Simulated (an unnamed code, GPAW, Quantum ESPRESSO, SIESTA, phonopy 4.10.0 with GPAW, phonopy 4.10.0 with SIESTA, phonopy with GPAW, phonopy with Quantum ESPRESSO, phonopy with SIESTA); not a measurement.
# K3SI (Pm-3m): modes at Γ in several programs, part 2 of 2

Is this structure of K3SI (Pm-3m) stable at the zone centre, and do the programs agree?

Quantum ESPRESSO 7.5; DFT LDA, scalar-relativistic, plane waves, PseudoDojo norm-conserving pseudopotentials (first level; the others are named where they enter).

So far, highest optical zone-centre mode (no LO-TO term) (cm⁻¹): step 5 (from forces to phonons, Quantum ESPRESSO LDA (own cell)) 259.

The structure was built from a prototype and need not be the compound's stable phase.

## (8) Force constants by phonopy, GPAW LDA (own cell)

Level of this step: DFT LDA, scalar-relativistic, plane waves, GPAW PAW setups (phonopy 4.10.0 with GPAW).

phonons.py

```python
import numpy as np
import phonopy

ph = phonopy.load('phonopy_disp.yaml', produce_fc=False, is_nac=False)
f = np.load('forces.npy')
ph.forces = f - f.mean(axis=1, keepdims=True)
ph.produce_force_constants()
ph.symmetrize_force_constants()
ph.run_qpoints([[0, 0, 0]])
print('THz', np.round(ph.qpoints.frequencies[0], 3))
ph.set_irreps([0, 0, 0], degeneracy_tolerance=0.05)
ph.show_irreps()
```

The run is started by

```console
python phonons.py
```

Output:

```text
THz [-1.03  -1.03  -1.03  -0.834 -0.834 -0.834 -0.    -0.     0.     2.409
  2.409  2.409  7.759  7.759  7.759]

-------------------------------
  Irreducible representations
-------------------------------
q-point: [0. 0. 0.]
Point group: m-3m
Point group at q-point: m-3m

Original rotation matrices:

     1         2         3         4         5         6
 --------  --------  --------  --------  --------  --------
  1  0  0  -1  0  0   0 -1  0   0  1  0  -1  0  0   1  0  0
  0  1  0   0 -1  0   1  0  0  -1  0  0   0 -1  0   0  1  0
  0  0  1   0  0 -1   0  0  1   0  0 -1   0  0  1   0  0 -1

     7         8         9        10        11        12
 --------  --------  --------  --------  --------  --------
  0  1  0   0 -1  0   1  0  0  -1  0  0   0 -1  0   0  1  0
 -1  0  0   1  0  0   0 -1  0   0  1  0  -1  0  0   1  0  0
  0  0  1   0  0 -1   0  0 -1   0  0  1   0  0 -1   0  0  1

    13        14        15        16        17        18
 --------  --------  --------  --------  --------  --------
 -1  0  0   1  0  0   0  1  0   0 -1  0   0  0  1   0  0 -1
  0  1  0   0 -1  0   1  0  0  -1  0  0   1  0  0  -1  0  0
  0  0 -1   0  0  1   0  0 -1   0  0  1   0  1  0   0 -1  0

    19        20        21        22        23        24
 --------  --------  --------  --------  --------  --------
  0  0  1   0  0 -1   0  0  1   0  0 -1   0  0  1   0  0 -1
  0 -1  0   0  1  0  -1  0  0   1  0  0   0  1  0   0 -1  0
  1  0  0  -1  0  0   0 -1  0   0  1  0  -1  0  0   1  0  0

    25        26        27        28        29        30
 --------  --------  --------  --------  --------  --------
  0  0 -1   0  0  1   0  0 -1   0  0  1   0  0 -1   0  0  1
  1  0  0  -1  0  0   0 -1  0   0  1  0  -1  0  0   1  0  0
  0 -1  0   0  1  0  -1  0  0   1  0  0   0  1  0   0 -1  0

    31        32        33        34        35        36
 --------  --------  --------  --------  --------  --------
  0  0 -1   0  0  1   0  1  0   0 -1  0   1  0  0  -1  0  0
[...]
37        38        39        40        41        42
 --------  --------  --------  --------  --------  --------
[...]
43        44        45        46        47        48
 --------  --------  --------  --------  --------  --------
[...]
Transformation matrix:

 1.000  0.000  0.000
 0.000  1.000  0.000
 0.000  0.000  1.000

Rotation matrices after transformation matrix:

     E         i        C4        S4       C4^2       sgh
 --------  --------  --------  --------  --------  --------
[...]
C4        S4       C4^2       sgh       C2        sgd
 --------  --------  --------  --------  --------  --------
[...]
C4^2       sgh       C2        sgd       C3        S6
 --------  --------  --------  --------  --------  --------
[...]
C2        sgd       C3        S6        C4        S4
 --------  --------  --------  --------  --------  --------
[...]
C3        S6        C2        sgd       C3        S6
 --------  --------  --------  --------  --------  --------
[...]
C4        S4        C3        S6        C4        S4
 --------  --------  --------  --------  --------  --------
[...]
0  1  0   0 -1  0   0  0  1   0  0 -1   0  0  1   0  0 -1
  1  0  0  -1  0  0   1  0  0  -1  0  0   0 -1  0   0  1  0

    C3        S6        C2        sgd       C3        S6
 --------  --------  --------  --------  --------  --------
  0 -1  0   0  1  0  -1  0  0   1  0  0   0 -1  0   0  1  0
  0  0  1   0  0 -1   0  0  1   0  0 -1   0  0 -1   0  0  1
 -1  0  0   1  0  0   0  1  0   0 -1  0   1  0  0  -1  0  0

    C2        sgd       C3        S6        C4        S4
 --------  --------  --------  --------  --------  --------
 -1  0  0   1  0  0   0  1  0   0 -1  0   1  0  0  -1  0  0
  0  0 -1   0  0  1   0  0 -1   0  0  1   0  0 -1   0  0  1
  0 -1  0   0  1  0  -1  0  0   1  0  0   0  1  0   0 -1  0

Character table:

  1 (  -1.030): T1u
    ( 3,   0.0) ( 3, 180.0) ( 1,   0.0) ( 1, 180.0) ( 1, 180.0) ( 1,   0.0)
    ( 1,   0.0) ( 1, 180.0) ( 1, 180.0) ( 1,   0.0) ( 1, 180.0) ( 1,   0.0)
    ( 1, 180.0) ( 1,   0.0) ( 1, 180.0) ( 1,   0.0) ( 0,   0.0) ( 0,   0.0)
    ( 1, 180.0) ( 1,   0.0) ( 0,   0.0) ( 0,   0.0) ( 1,   0.0) ( 1, 180.0)
    ( 0,   0.0) ( 0,   0.0) ( 1, 180.0) ( 1,   0.0) ( 0,   0.0) ( 0,   0.0)
    ( 1,   0.0) ( 1, 180.0) ( 0,   0.0) ( 0,   0.0) ( 1,   0.0) ( 1, 180.0)
    ( 0,   0.0) ( 0,   0.0) ( 1, 180.0) ( 1,   0.0) ( 0,   0.0) ( 0,   0.0)
    ( 1, 180.0) ( 1,   0.0) ( 0,   0.0) ( 0,   0.0) ( 1,   0.0) ( 1, 180.0)

  4 (  -0.834): T2u
    ( 3,   0.0) ( 3, 180.0) ( 1, 180.0) ( 1,   0.0) ( 1, 180.0) ( 1,   0.0)
    ( 1, 180.0) ( 1,   0.0) ( 1, 180.0) ( 1,   0.0) ( 1,   0.0) ( 1, 180.0)
    ( 1, 180.0) ( 1,   0.0) ( 1,   0.0) ( 1, 180.0) ( 0,   0.0) ( 0,   0.0)
    ( 1,   0.0) ( 1, 180.0) ( 0,   0.0) ( 0,   0.0) ( 1, 180.0) ( 1,   0.0)
    ( 0,   0.0) ( 0,   0.0) ( 1,   0.0) ( 1, 180.0) ( 0,   0.0) ( 0,   0.0)
    ( 1, 180.0) ( 1,   0.0) ( 0,   0.0) ( 0,   0.0) ( 1, 180.0) ( 1,   0.0)
    ( 0,   0.0) ( 0,   0.0) ( 1,   0.0) ( 1, 180.0) ( 0,   0.0) ( 0,   0.0)
    ( 1,   0.0) ( 1, 180.0) ( 0,   0.0) ( 0,   0.0) ( 1, 180.0) ( 1,   0.0)

  7 (  -0.000): T1u
[...]
10 (   2.409): T1u
[...]
13 (   7.759): T1u
    ( 3,   0.0) ( 3, 180.0) ( 1,   0.0) ( 1, 180.0) ( 1, 180.0) ( 1,   0.0)
    ( 1,   0.0) ( 1, 180.0) ( 1, 180.0) ( 1,   0.0) ( 1, 180.0) ( 1,   0.0)
    ( 1, 180.0) ( 1,   0.0) ( 1, 180.0) ( 1,   0.0) ( 0,   0.0) ( 0,   0.0)
    ( 1, 180.0) ( 1,   0.0) ( 0,   0.0) ( 0,   0.0) ( 1,   0.0) ( 1, 180.0)
    ( 0,   0.0) ( 0,   0.0) ( 1, 180.0) ( 1,   0.0) ( 0,   0.0) ( 0,   0.0)
    ( 1,   0.0) ( 1, 180.0) ( 0,   0.0) ( 0,   0.0) ( 1,   0.0) ( 1, 180.0)
    ( 0,   0.0) ( 0,   0.0) ( 1, 180.0) ( 1,   0.0) ( 0,   0.0) ( 0,   0.0)
    ( 1, 180.0) ( 1,   0.0) ( 0,   0.0) ( 0,   0.0) ( 1,   0.0) ( 1, 180.0)
```

Worked out from the results:

- highest optical zone-centre mode (no LO-TO term): 258.8 cm⁻¹
- lowest optical zone-centre mode: -34.35 cm⁻¹

No LO-TO term; unit eigenvectors of the mass-weighted matrix. Modes at Γ, with each element's share of the kinetic energy (negative means imaginary):

```csv
mode,frequency (cm⁻¹),symmetry,I %,S %,K %
1,-34.4,T1u,45,0,54
2,-34.4,T1u,45,0,54
3,-34.4,T1u,45,0,54
4,-27.8,T2u,0,0,100
5,-27.8,T2u,0,0,100
6,-27.8,T2u,0,0,100
7,0.0,T1u,46,12,42
8,0.0,T1u,46,12,42
9,0.0,T1u,46,12,42
10,80.4,T1u,9,38,53
11,80.4,T1u,9,38,53
12,80.4,T1u,9,38,53
13,258.8,T1u,0,50,50
14,258.8,T1u,0,50,50
15,258.8,T1u,0,50,50
```

The highest optical mode goes from 258.6 cm⁻¹ in the first level to 258.8 cm⁻¹ in its own cell, of the same volume.

## (9) Side by side: Quantum ESPRESSO LDA PseudoDojo 64 (own cell) and GPAW LDA 500 (own cell)

Modes are matched by rank at each shared wavevector, so modes of unlike symmetry can be paired where their order differs.

Numbers from this step:

```
root-mean-square difference : 0.18 cm⁻¹
largest difference          : 0.22 cm⁻¹
```

Mode numbers are those of the first run; the acoustic modes at Γ are left out. Frequencies side by side, by row:

| q (reciprocal lattice) | mode | Quantum ESPRESSO LDA PseudoDojo 64 (own cell) (cm⁻¹) | GPAW LDA 500 (own cell) (cm⁻¹) |
| --- | --- | --- | --- |
| 0 0 0 | 1 | -34.16 | -34.35 |
| 0 0 0 | 2 | -34.16 | -34.35 |
| 0 0 0 | 3 | -34.16 | -34.35 |
| 0 0 0 | 4 | -27.63 | -27.8 |
| 0 0 0 | 5 | -27.63 | -27.8 |
| 0 0 0 | 6 | -27.63 | -27.8 |
| 0 0 0 | 10 | 80.48 | 80.36 |
| 0 0 0 | 11 | 80.48 | 80.36 |
| 0 0 0 | 12 | 80.48 | 80.36 |
| 0 0 0 | 13 | 258.6 | 258.8 |
| 0 0 0 | 14 | 258.6 | 258.8 |
| 0 0 0 | 15 | 258.6 | 258.8 |

The largest difference on the solved modes is 0.22 cm⁻¹, 0.085 % of the first level's highest frequency.

## (10) Relaxing the cell, SIESTA LDA DZP

A level has its own equilibrium cell, which is sought here; levels that aren't relaxed below take the first one's cell. Strictly confined atomic orbitals (DZP) keep the basis small; forces then carry an error of the basis and a ripple from the real-space grid.

This step: DFT LDA, numerical atomic orbitals (DZP), PseudoDojo norm-conserving pseudopotentials converted to PSML (SIESTA 5.4.2).

relax.py

```python
import os
import numpy as np
from ase.io import read, write
from ase.units import Rydberg
from ase.calculators.siesta import Siesta
from ase.calculators.siesta.parameters import Species
from ase.constraints import FixSymmetry
from ase.optimize import BFGS
from ase.filters import FrechetCellFilter

def calculator(label):
    return Siesta(label='siesta', directory=label, command='mpirun -n 4 siesta < PREFIX.fdf > PREFIX.out', xc='PW92', basis_set='DZP',
                  energy_shift=0.005 * Rydberg, mesh_cutoff=800 * Rydberg, spin='non-polarized', pseudo_path=os.path.abspath('pseudo'), symlink_pseudos=True,
                  species=[Species(symbol=e, basis_set='DZP', pseudopotential=e + '.psml') for e in ['I', 'S', 'K']],
                  fdf_arguments={'kgrid.MonkhorstPack': ['4 0 0 0.0', '0 4 0 0.0', '0 0 4 0.0'], 'SCF.DM.Tolerance': 1e-6, 'MaxSCFIterations': 200, 'SCF.MustConverge': True,
                                 'ElectronicTemperature': '0.01 eV', 'SCF.Mixer.Weight': 0.2, 'SCF.Mixer.History': 8, 'Diag.ParallelOverK': True,
                                 'Grid.CellSampling': ['0.5 0.5 0.0', '0.5 0.0 0.5', '0.0 0.5 0.5']})

atoms = read('POSCAR')
atoms.set_constraint(FixSymmetry(atoms, symprec=1e-3))
atoms.calc = calculator('relax')
opt = BFGS(FrechetCellFilter(atoms), trajectory='relax.traj')
if not opt.run(fmax=0.002, steps=80):
    raise RuntimeError('relaxation not converged')
print('cell', atoms.cell.cellpar().round(4), 'volume per atom', round(atoms.get_volume() / len(atoms), 4))
```

POSCAR

```
I  S  K 
 1.0000000000000000
     5.8028815000000025    0.0000000000000000    0.0000000000000000
     0.0000000000000000    5.8028815000000025    0.0000000000000000
     0.0000000000000000    0.0000000000000000    5.8028815000000025
 I   S   K  
   1   1   3
Direct
  0.0000000000000000  0.0000000000000000  0.0000000000000000
  0.5000000000000000  0.5000000000000000  0.5000000000000000
  0.5000000000000000  0.5000000000000000  0.0000000000000000
  0.5000000000000000  0.0000000000000000  0.5000000000000000
  0.0000000000000000  0.5000000000000000  0.5000000000000000
```

The run is started by

```console
python relax.py
```

Output:

```text
[clock times left out]
Step          Energy          fmax
BFGS:    0    -3101.266795        0.228307
BFGS:    1    -3101.268976        0.218878
BFGS:    2    -3101.295557        0.021005
BFGS:    3    -3101.295805        0.001300
cell [ 5.9047  5.9047  5.9047 90.     90.     90.    ] volume per atom 41.175
```

Step by step:

```
step  energy less that of the first step (eV)  volume (Å³)
   1                                   0.0000       195.40
   2                                  -0.0022       195.79
   3                                  -0.0288       204.88
   4                                  -0.0290       205.88
```

```csv
"conventional cell, symmetrised",before,after,change
a (Å),5.803,5.905,+1.8 %
b (Å),5.803,5.905,+1.8 %
c (Å),5.803,5.905,+1.8 %
volume (Å³/atom),39.08,41.18,+5.4 %
```

The relaxed structure:

```xyz
5
Lattice="5.9047 0.0000 0.0000 0.0000 5.9047 0.0000 0.0000 0.0000 5.9047" Properties=species:S:1:pos:R:3 pbc="T T T"
I     0.0000    0.0000    0.0000
S     2.9524    2.9524    2.9524
K     2.9524    2.9524    0.0000
K     2.9524    0.0000    2.9524
K     0.0000    2.9524    2.9524
```

Numbers from this step:

```
volume per atom : 41.18 Å³
```

Its volume is 5.4 % above that of the first level, more than one functional should allow: the basis or the potentials of one of the two are at fault.

## (11) Displaced cells, SIESTA LDA DZP (own cell)

forces.py

```python
import os
import numpy as np
from ase.io import read, write
from ase.units import Rydberg
from ase.calculators.siesta import Siesta
from ase.calculators.siesta.parameters import Species
from glob import glob

def calculator(label):
    return Siesta(label='siesta', directory=label, command='mpirun -n 4 siesta < PREFIX.fdf > PREFIX.out', xc='PW92', basis_set='DZP',
                  energy_shift=0.005 * Rydberg, mesh_cutoff=800 * Rydberg, spin='non-polarized', pseudo_path=os.path.abspath('pseudo'), symlink_pseudos=True,
                  species=[Species(symbol=e, basis_set='DZP', pseudopotential=e + '.psml') for e in ['I', 'S', 'K']],
                  fdf_arguments={'kgrid.MonkhorstPack': ['4 0 0 0.0', '0 4 0 0.0', '0 0 4 0.0'], 'SCF.DM.Tolerance': 1e-6, 'MaxSCFIterations': 200, 'SCF.MustConverge': True,
                                 'ElectronicTemperature': '0.01 eV', 'SCF.Mixer.Weight': 0.2, 'SCF.Mixer.History': 8, 'Diag.ParallelOverK': True,
                                 'Grid.CellSampling': ['0.5 0.5 0.0', '0.5 0.0 0.5', '0.0 0.5 0.5']})

forces = []
for name in sorted(glob('POSCAR-*')):
    atoms = read(name, format='vasp')
    atoms.calc = calculator(name.replace('POSCAR', 'disp'))
    forces.append(atoms.get_forces())
    print(name, 'energy', round(atoms.get_potential_energy(), 6), 'eV  largest force', round(float(abs(forces[-1]).max()), 5), 'eV/A', flush=True)
np.save('forces.npy', np.array(forces))
```

POSCAR

```
I  S  K 
 1.0000000000000000
     5.9047473999999998    0.0000000000000000    0.0000000000000000
     0.0000000000000000    5.9047473999999998    0.0000000000000000
     0.0000000000000000    0.0000000000000000    5.9047473999999998
 I   S   K  
   1   1   3
Direct
  0.0000000000000000  0.0000000000000000  0.0000000000000000
  0.5000000000000000  0.5000000000000000  0.5000000000000000
  0.5000000000000000  0.5000000000000000  0.0000000000000000
  0.5000000000000000  0.0000000000000000  0.5000000000000000
  0.0000000000000000  0.5000000000000000  0.5000000000000000
```

displace.py

```python
import phonopy
from phonopy.interface.calculator import read_crystal_structure, write_supercells_with_displacements

cell, info = read_crystal_structure('POSCAR', interface_mode='vasp')
ph = phonopy.Phonopy(cell, supercell_matrix=[1, 1, 1], primitive_matrix='P')
ph.generate_displacements(distance=0.02)
write_supercells_with_displacements('vasp', ph.supercell, ph.supercells_with_displacements)
ph.save('phonopy_disp.yaml')
print(len(ph.supercells_with_displacements), 'displaced supercells of', len(ph.supercell), 'atoms')
```

The run is started by

```console
python displace.py
python forces.py
```

Output:

```text
POSCAR-001 energy -3101.295803 eV  largest force 0.0068 eV/A
POSCAR-002 energy -3101.294718 eV  largest force 0.10906 eV/A
POSCAR-003 energy -3101.295209 eV  largest force 0.08695 eV/A
```

Numbers from this step:

- net force left over, by displaced cell: 2.00e-5, 2.00e-4, 2.00e-5 eV/Å

The largest force components lie between 0.0068 and 0.11 eV/Å.

## (12) From forces to phonons, SIESTA LDA DZP (own cell)

phonons.py is that of step 8.

The run is started by

```console
python phonons.py
```

Output:

```text
THz [-1.984 -1.984 -1.984 -0.964 -0.964 -0.964 -0.    -0.     0.     2.764
  2.764  2.764  8.644  8.644  8.644]

-------------------------------
  Irreducible representations
-------------------------------
q-point: [0. 0. 0.]
Point group: m-3m
Point group at q-point: m-3m

Original rotation matrices:

     1         2         3         4         5         6
 --------  --------  --------  --------  --------  --------
  1  0  0  -1  0  0   0 -1  0   0  1  0  -1  0  0   1  0  0
  0  1  0   0 -1  0   1  0  0  -1  0  0   0 -1  0   0  1  0
  0  0  1   0  0 -1   0  0  1   0  0 -1   0  0  1   0  0 -1

     7         8         9        10        11        12
 --------  --------  --------  --------  --------  --------
[...]
13        14        15        16        17        18
 --------  --------  --------  --------  --------  --------
[...]
37        38        39        40        41        42
[...]
43        44        45        46        47        48
[...]
Transformation matrix:

 1.000  0.000  0.000
 0.000  1.000  0.000
[...]
C2        sgd       C3        S6        C4        S4
[...]
C3        S6        C2        sgd       C3        S6
[...]
C4        S4        C3        S6        C4        S4
[...]
C3        S6        C2        sgd       C3        S6
 --------  --------  --------  --------  --------  --------
[...]
C2        sgd       C3        S6        C4        S4
 --------  --------  --------  --------  --------  --------
[...]
0  0 -1   0  0  1   0  0 -1   0  0  1   0  0 -1   0  0  1
  0 -1  0   0  1  0  -1  0  0   1  0  0   0  1  0   0 -1  0

Character table:

  1 (  -1.984): T2u
    ( 3,   0.0) ( 3, 180.0) ( 1, 180.0) ( 1,   0.0) ( 1, 180.0) ( 1,   0.0)
    ( 1, 180.0) ( 1,   0.0) ( 1, 180.0) ( 1,   0.0) ( 1,   0.0) ( 1, 180.0)
    ( 1, 180.0) ( 1,   0.0) ( 1,   0.0) ( 1, 180.0) ( 0,   0.0) ( 0,   0.0)
[...]
4 (  -0.964): T1u
[...]
7 (  -0.000): T1u
[...]
10 (   2.764): T1u
[...]
13 (   8.644): T1u
[...]
( 0,   0.0) ( 0,   0.0) ( 1, 180.0) ( 1,   0.0) ( 0,   0.0) ( 0,   0.0)
    ( 1, 180.0) ( 1,   0.0) ( 0,   0.0) ( 0,   0.0) ( 1,   0.0) ( 1, 180.0)
```

Numbers from this step:

| Item | Value |
| --- | --- |
| highest optical zone-centre mode (no LO-TO term) | 288.3 cm⁻¹ |
| lowest optical zone-centre mode | -66.18 cm⁻¹ |

No LO-TO term; unit eigenvectors of the mass-weighted matrix. The modes at Γ (shares of kinetic energy by element, %) (negative means imaginary):

| mode | frequency (cm⁻¹) | symmetry | I % | S % | K % |
| --- | --- | --- | --- | --- | --- |
| 1 | -66.2 | T2u | 0 | 0 | 100 |
| 2 | -66.2 | T2u | 0 | 0 | 100 |
| 3 | -66.2 | T2u | 0 | 0 | 100 |
| 4 | -32.2 | T1u | 48 | 1 | 51 |
| 5 | -32.2 | T1u | 48 | 1 | 51 |
| 6 | -32.2 | T1u | 48 | 1 | 51 |
| 7 | 0.0 | T1u | 46 | 12 | 42 |
| 8 | 0.0 | T1u | 46 | 12 | 42 |
| 9 | 0.0 | T1u | 46 | 12 | 42 |
| 10 | 92.2 | T1u | 6 | 35 | 59 |
| 11 | 92.2 | T1u | 6 | 35 | 59 |
| 12 | 92.2 | T1u | 6 | 35 | 59 |
| 13 | 288.3 | T1u | 0 | 52 | 48 |
| 14 | 288.3 | T1u | 0 | 52 | 48 |
| 15 | 288.3 | T1u | 0 | 52 | 48 |

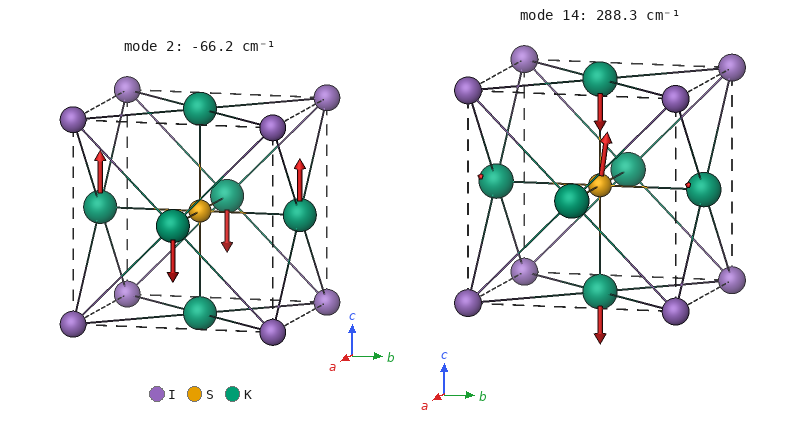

Displacement patterns of modes 2 and 14 at Γ; arrows are exaggerated. Some periodic images of atoms are drawn too.

The highest optical mode goes from 259 cm⁻¹ in the first level to 288 cm⁻¹, in a cell 5.4 % larger.

## (13) The two compared: Quantum ESPRESSO LDA PseudoDojo 64 (own cell) and SIESTA LDA DZP (own cell)

Numbers from this step:

```yaml
root_mean_square_difference: 25.05 cm⁻¹
largest_difference: 38.55 cm⁻¹
```

Optical modes, paired by symmetry label. Frequencies side by side, by row:

| q (reciprocal lattice) | mode | Quantum ESPRESSO LDA PseudoDojo 64 (own cell) (cm⁻¹) | SIESTA LDA DZP (own cell) (cm⁻¹) |
| --- | --- | --- | --- |
| 0 0 0 | 1 | -34.16 | -32.16 |
| 0 0 0 | 2 | -34.16 | -32.16 |
| 0 0 0 | 3 | -34.16 | -32.16 |
| 0 0 0 | 4 | -27.63 | -66.18 |
| 0 0 0 | 5 | -27.63 | -66.18 |
| 0 0 0 | 6 | -27.63 | -66.18 |
| 0 0 0 | 10 | 80.48 | 92.21 |
| 0 0 0 | 11 | 80.48 | 92.21 |
| 0 0 0 | 12 | 80.48 | 92.21 |
| 0 0 0 | 13 | 258.6 | 288.3 |
| 0 0 0 | 14 | 258.6 | 288.3 |
| 0 0 0 | 15 | 258.6 | 288.3 |

The largest difference on the solved modes is 38.5 cm⁻¹, 15 % of the first level's highest frequency, on a mode that goes from 28i to 66i cm⁻¹.

## (14) All levels side by side

Results are set side by side.

Optical modes at the zone centre, no LO-TO term. Levels:

| level | volume (Å³/atom) | highest (cm⁻¹) | median (cm⁻¹) | lowest optical (cm⁻¹) | imaginary modes |
| --- | --- | --- | --- | --- | --- |
| Quantum ESPRESSO LDA PseudoDojo 64 (own cell) | 39.08 | 258.6 | 26.4 | -34.2 | 6 |
| GPAW LDA 500 (own cell) | 39.08 | 258.8 | 26.3 | -34.4 | 6 |
| SIESTA LDA DZP (own cell) | 41.17 | 288.3 | 30 | -66.2 | 6 |

The highest mode spans 258.6 to 288.3 cm⁻¹ over the rows.

## (15) Summary of results

| Item | Value |
| --- | --- |
| space group after relaxation | Pm-3m |
| highest and lowest optical mode, Quantum ESPRESSO LDA PseudoDojo 64 (own cell) | 259 and -34 cm⁻¹ |
| highest and lowest optical mode, GPAW LDA 500 (own cell) | 259 and -34 cm⁻¹ |
| highest and lowest optical mode, SIESTA LDA DZP (own cell) | 288 and -66 cm⁻¹ |
| highest optical zone-centre mode (no LO-TO term) (first level) | 258.6 cm⁻¹ |

What this shows: With Quantum ESPRESSO LDA the optical modes of K3SI at the zone centre run from 34i to 259 cm⁻¹, so the structure is a saddle point at this level. Without the LO-TO term the highest polar mode is the transverse one. Each in its own relaxed cell, GPAW LDA 500 misses Quantum ESPRESSO LDA PseudoDojo 64 by 0.070 %, and SIESTA LDA DZP, the farthest of those kept, misses it by 9.7 % of its highest frequency (root mean square). GPAW LDA 500 (own cell) and SIESTA LDA DZP (own cell) stand 9.6 % apart by the same measure. Imaginary modes count as negative numbers here; near zero a small change of the force constants moves a frequency far, so these shares overstate differences in soft modes and another measure could rank the levels otherwise. Where modes are paired by rank, a crossing of modes can hide larger changes than these shares show. Run on this crystal but set aside and not shown: SIESTA LDA DZP (a grid too coarse for forces; it missed the first level by 47 % in the root mean square). Every level has imaginary modes at the zone centre, so this structure is a saddle point. No LO-TO term was added to the displaced-cell results, so polar modes near Γ lack their splitting. These are harmonic frequencies at zero temperature: anharmonic shifts and linewidths and thermal expansion are left out. Spin-orbit coupling is left out, which can matter for the heavy elements here. The unnamed code's run uses PAW files made for PBE under another functional. The structure is a hypothetical one, built on a prototype.

[Host names and launcher messages were left out of these logs when they were recorded.]

[Logs are printed without paths, hosts, clocks, repeated set-up lines and the standing remarks that a program may print on its own settings, such as how far it seeks lower states.]

[Hosts, paths, dates, database ids (printed as entryN), source tags and the programs' standing remarks are cut or masked in the printed files.]
